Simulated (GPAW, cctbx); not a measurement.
# Bonding in Li3AgCl4 as X-rays see it

Question: by how much does bonding change the structure factors of Li3AgCl4?

The cell is our own: ordered rocksalt alloy in the eight-atom cube, 1 of 4 Li sites given to Ag. All numbers below are calculated.

### 1. Relax the structure

The density hangs on the geometry, so cell and atoms are relaxed first, with the symmetry held. The cutoff is set higher than for the density because stress converges slowly with plane waves.

Settings: GPAW 26.7.0, PBE, 650 eV, 4×4×4 k-points, Fermi–Dirac width 0.02 eV, BFGS to 0.02 eV/Å.

```text
cell
1.0
     5.267500000    0.000000000    0.000000000
     0.000000000    5.267500000    0.000000000
     0.000000000    0.000000000    5.267500000
Ag Cl Li
1 4 3
Direct
0.000000000 0.000000000 0.000000000
0.500000000 0.000000000 0.000000000
0.500000000 0.500000000 0.500000000
0.000000000 0.000000000 0.500000000
0.000000000 0.500000000 0.000000000
0.000000000 0.500000000 0.500000000
0.500000000 0.000000000 0.500000000
0.500000000 0.500000000 0.000000000
```

```console
$ OMP_NUM_THREADS=1 mpirun -n 4 gpaw python run.py > gpaw.log
```

```text
BFGS:    0      -27.259539        0.222153
BFGS:    1      -27.261634        0.216410
BFGS:    2      -27.304775        0.013696
cell  5.3490 5.3490 5.3490  90.00 90.00 90.00
volume 153.041 A^3, largest force 0.000 eV/A, largest stress 0.11 GPa
```

After 2 steps the volume has changed by +4.7 % and the energy by -0.045 eV; the largest stress left is 0.11 GPa. It took 63 s on 4 cores of Arm Neoverse N1 (shared host), peak memory 0.88 GiB.

Relaxed structure: Pm-3m (no. 221), a = 5.3490 Å, b = 5.3490 Å, c = 5.3490 Å, α = 90.00°, β = 90.00°, γ = 90.00°.

```
atom  mult.    x    y    z
 Ag1      1    0    0    0
 Cl1      3  1/2    0    0
 Cl2      1  1/2  1/2  1/2
 Li1      3    0  1/2  1/2
```

### 2. The all-electron density

X-rays see the whole electron density, so the PAW density is rebuilt with its core regions. Subtracting spherical free atoms from the same code cancels the cores and leaves the deformation density Δρ, the part due to bonding.

Settings: PBE, 600 eV, 4×4×4 k-points, Fermi–Dirac width 0.02 eV; primitive cell of 8 atoms.

```console
$ OMP_NUM_THREADS=1 mpirun -n 4 gpaw python run.py > gpaw.log
```

```text
|iter:   1|       0s |  -27.575734 | -0.50 |       |
|iter:   2|       1s |  -27.518290 | -2.15 | -1.34 |
|iter:   3|       2s |  -27.286732 | -1.55 | -1.38 |
...
|iter:   7|       9s |  -27.296164c| -5.74 | -3.35 |
|iter:   8|      10s |  -27.296166c| -6.78 | -3.99 |
|iter:   9|      12s |  -27.296167c| -8.05c| -4.51c|
```

```text
grid (64, 64, 64)  electrons 124.000  moved by bonding 1.018 e
deformation density beyond 0.5 A of the nuclei: max 0.108, min -0.050 e/A^3
atom        x       y       z   Voronoi charge  moment
Ag1    0.0000  0.0000  0.0000      0.264       0.00
Cl2    0.5000  0.0000  0.0000     -0.185       0.00
Cl3    0.5000  0.5000  0.5000     -0.201       0.00
Cl4    0.0000  0.0000  0.5000     -0.185       0.00
Cl5    0.0000  0.5000  0.0000     -0.185       0.00
Li6    0.0000  0.5000  0.5000      0.164       0.00
Li7    0.5000  0.0000  0.5000      0.164       0.00
Li8    0.5000  0.5000  0.0000      0.164       0.00
mean inner potential of superposed free atoms 11.959 V
total magnetic moment 0.000 muB
```

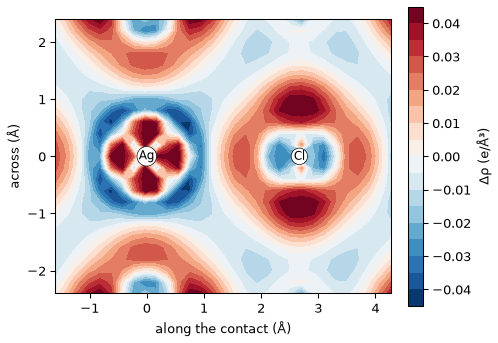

Deformation density in a plane through the shortest contact of the Ag atom at the origin; red gains electrons, blue loses them.

Cl gains most (-0.19 e) and Ag loses most (+0.26 e), in averages over each element's sites; Cl is the most electronegative element, but the order of the others doesn't follow electronegativity. Such charges fall far short of formal ones, since overlapping free atoms already put density on their neighbours. Along the shortest contact from the Ag atom at the map's origin, Ag–Cl at 2.67 Å, Δρ is +0.01 e/Å³ at the midpoint; the highest value on the line, +0.11, lies at the edge of the range, 0.5 Å from Ag, and is an atomic rather than a bond feature: little piles up between the atoms. At the midpoints of other shortest contacts it is +0.02 (Cl–Li, 2.67 Å) e/Å³. Point values carry grid noise of about 0.01 e/Å³. The run needed 9 iterations, 24 s.

### 3. Structure factors

The Fourier components of Δρ, added to those of the free atoms, give the static X-ray structure factors; the Mott–Bethe relation turns them into the Fourier components V of the potential that fast electrons feel.

```text
static structure factors of the conventional cell: F in electrons, V (Mott-Bethe) in volts
   h  k  l      d  |F| table  |F| free   |F| DFT   change   |V| free  |V| DFT  change %
   0  1  0  5.3490    42.023    42.028    41.924   -0.104     1.690    1.779      5.3
   0  1  1  3.7823    40.205    40.176    40.117   -0.058     1.639    1.664      1.5
   1  1  1  3.0882     6.780     6.884     7.460    0.576     1.461    1.297    -11.3
   0  2  0  2.6745    93.838    93.810    94.196    0.386     6.467    6.385     -1.3
   0  2  1  2.3921    35.891    35.824    35.826    0.003     1.401    1.401     -0.0
   1  2  1  2.1837    34.747    34.684    34.722    0.038     1.331    1.325     -0.4
   0  2  2  1.8912    80.349    80.358    80.221   -0.137     4.675    4.689      0.3
   1  2  2  1.7830    31.915    31.879    31.928    0.050     1.154    1.149     -0.4
   0  3  0  1.7830    31.915    31.879    31.837   -0.041     1.154    1.158      0.3
   0  3  1  1.6915    31.128    31.101    31.094   -0.007     1.105    1.106      0.1
   1  3  1  1.6128     1.232     1.362     1.168   -0.195     0.829    0.844      1.8
   2  2  2  1.5441    72.228    72.253    72.039   -0.213     3.695    3.710      0.4
   0  3  2  1.4835    29.112    29.110    29.117    0.007     0.981    0.981     -0.1
   1  3  2  1.4296    28.533    28.539    28.565    0.026     0.946    0.945     -0.2
```

The largest X-ray change is +0.58 e on 111, 8.4 % of |F|. For electrons V goes as (Z − F)/g², and among components above 0.1 V the largest relative change is this: |V| of 111 moves by -11.3 % (1.46 to 1.30 V) against +8.4 % in |F|. The last three rows still change by up to 0.21 e; the table stops while the angles are still low. The tabulated Hartree–Fock atoms differ from the free DFT atoms by up to 0.13 e, so the choice of reference atom matters too.

### 4. Answer

Bonding moves 1.02 e in the primitive cell of Li3AgCl4 and changes the structure factors of the conventional cell in the table above by at most 0.58 e (111, 8.4 %). The shortest bond, Ag–Cl, has Δρ = +0.01 e/Å³ at its midpoint. Limits: static density, frozen cores, no spin–orbit coupling.

[Outputs are excerpts: Python notices, other lines and further rows are left out; steps that failed or that the build refused (PBEsol, TPSS) are not shown.]

[Logs are printed without paths, hosts, clocks, repeated set-up lines and the standing remarks that a program may print on its own settings, such as how far it seeks lower states.]
